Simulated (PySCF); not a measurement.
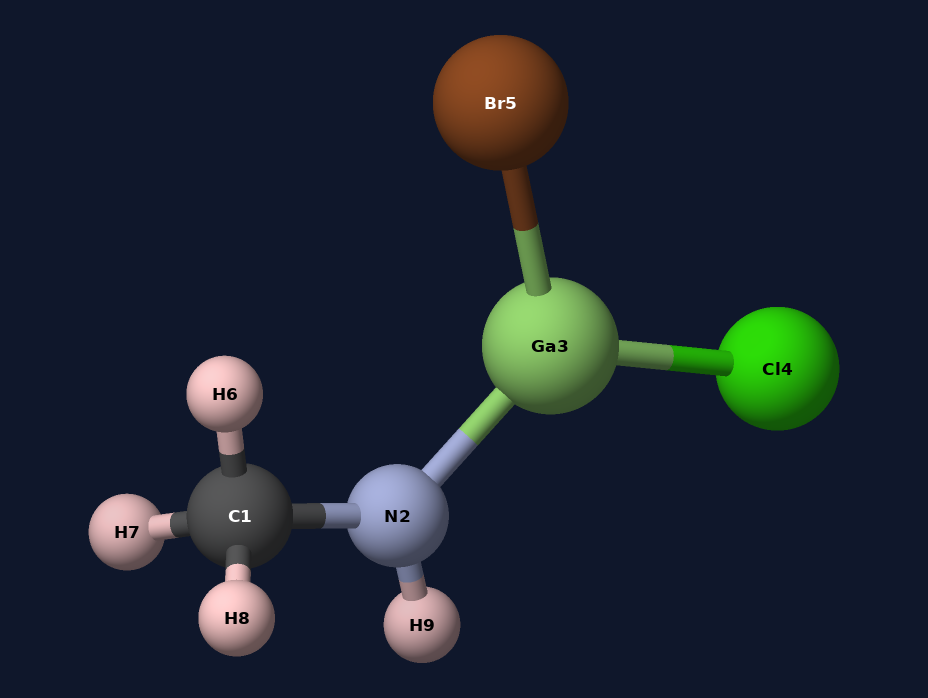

Computed geometry: PBE0-D3(BJ)/def2-SVP optimisation. No frequency run is at hand to confirm it as a minimum. Properties computed with delta-SCF UKS SCAN, pcX-2 on the ionised atom, pcseg-1 elsewhere, spin-free X2C (PySCF 2.14.0).

Give the core-electron binding energies (to vacuum; p and d levels without spin–orbit splitting) of C1 1s, N2 1s, Cl4 1s, Cl4 2p.

```json
{"atom": "C1", "level": "1s", "binding energy (eV)": "291.9"}
{"atom": "N2", "level": "1s", "binding energy (eV)": "404.8"}
{"atom": "Cl4", "level": "1s", "binding energy (eV)": "2828.3"}
{"atom": "Cl4", "level": "2p", "binding energy (eV)": "206.2"}
```

Time and hardware: the PySCF run behind this (9 atoms in its input) took 30 s (wall time) on one thread (processor not recorded).
